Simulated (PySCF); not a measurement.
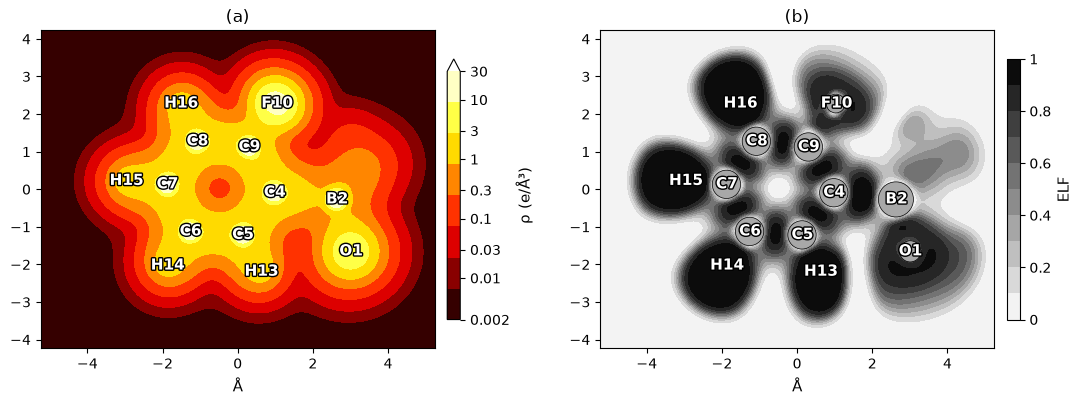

Figure 1: C6H7BFO2 (SMILES O[BH-](O)c1ccccc1F) (charge −1). (a) electron density; (b) ELF on the plane of atoms C7, C8 and C9. Grey discs cover the atomic cores in the ELF map.

Geometry: PBE0-D3(BJ)/ma-def2-SVP.

The calculation used DFT single point, gas phase, functional wB97X in PySCF 2.14.0, density-fitted response routines.

The calculation's input:

```
{"job": {"kind": "sp", "xc": "wB97X", "basis": "ma-def2-SVP", "d3": "d3bj", "grid": 2}, "charge": -1, "multiplicity": 1}
O      2.605465    -1.384775     0.400485
B      2.118775    -0.001264     0.375191
O      2.780003     0.688319    -0.755439
C      0.463654     0.030399     0.201181
C     -0.305130    -1.125442     0.416531
C     -1.700282    -1.142549     0.337148
C     -2.395071     0.029331     0.032500
C     -1.675994     1.204759    -0.192377
C     -0.288646     1.162151    -0.101368
F      0.361594     2.339100    -0.338070
H      2.817393    -1.595734    -0.513922
H      2.345210     1.530318    -0.905619
H      0.247741    -2.040582     0.655287
H     -2.249799    -2.073139     0.512601
H     -3.487071     0.034157    -0.033776
H     -2.174174     2.146140    -0.438679
H      2.352112     0.536914     1.490443
```

Launched as:

```sh
OMP_NUM_THREADS=1 python redox_run.py task.json out
```

Describe what can be read from this map.

Answer.
- The plane passes through O, B, C, F and H nuclei.
- C–F (1.37 Å): ρ at the midpoint is about 2.1 e/Å³, with its minimum of 1.6 e/Å³ about 0.5 Å from C; the ELF peaks at about 0.85 between the atoms; a shared but strongly polarised pair.
- C–C (1.39 Å): ρ is about 2.1 e/Å³ halfway; the ELF peaks at about 0.95 between the atoms (localised, covalent bonding).
- B–O (1.47 Å): ρ is about 1.7 e/Å³ halfway; the ELF peaks at about 0.90 between the atoms, as expected for a shared but strongly polarised pair.
- C–B (1.66 Å): ρ at the midpoint is about 1.2 e/Å³; the ELF peaks at about 1 between the atoms, as expected for a covalent bond.
- C–H (1.09 Å): ρ is about 1.9 e/Å³ halfway; the ELF climbs to about 1 towards the hydrogen, as it does in any bond to H: a covalent bond by its length.
- The ELF also peaks beside O1, away from the bonds: lone-pair regions.

Run time: the PySCF run behind this (17 atoms in its input) took 25 s of wall time on one thread of Arm Neoverse V1, with a peak memory of 1 GiB. The host was shared with other jobs, which can slow a run.
